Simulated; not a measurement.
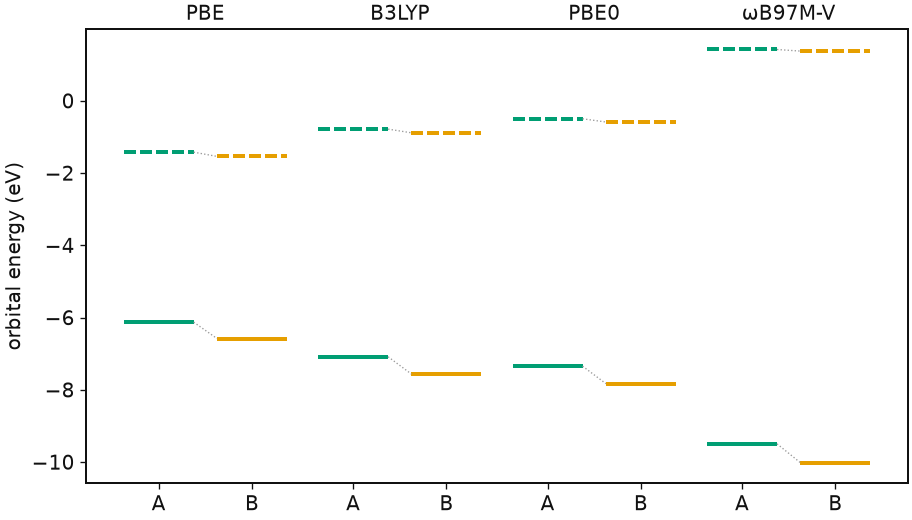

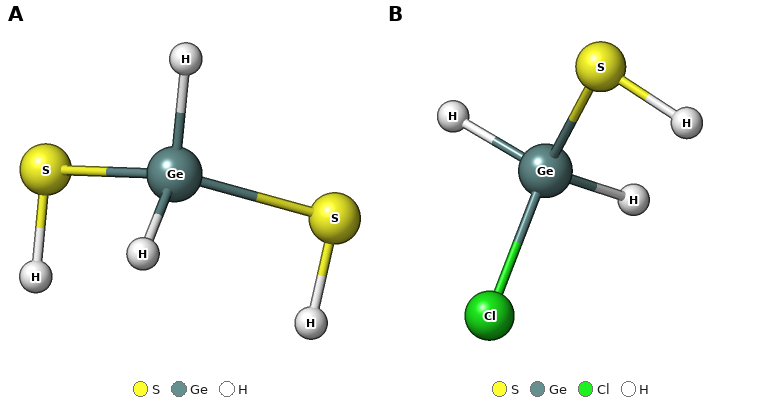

One change: A, GeH₄S₂ (SMILES [SH][GeH2][SH]), becomes B, GeH₃SCl (SMILES [SH][GeH2][Cl]). SH on Ge is replaced by Cl. HOMO (solid) and LUMO (dashed) computed in def2-TZVPP at PBE0-D4/def2-TZVP geometries, both minima by their frequencies, gas phase. Empty levels above zero depend strongly on the basis.

What does the change do to HOMO and LUMO?

PBE: the HOMO falls by 0.45 eV, the LUMO falls by 0.12 eV, and the separation goes from 4.71 to 5.04 eV. B3LYP: the HOMO falls by 0.48 eV, the LUMO falls by 0.10 eV, and the separation goes from 6.30 to 6.68 eV. PBE0: the HOMO falls by 0.48 eV, the LUMO falls by 0.09 eV, and the separation goes from 6.85 to 7.24 eV. ωB97M-V: the HOMO falls by 0.52 eV, the LUMO falls by 0.04 eV, and the separation goes from 10.92 to 11.39 eV.

Do the functionals agree on the effect?

They agree on the direction for both levels; the HOMO shift lies between −0.52 and −0.45 eV and the LUMO shift between −0.12 and −0.04 eV, while the separations themselves differ by up to 6.4 eV between functionals.
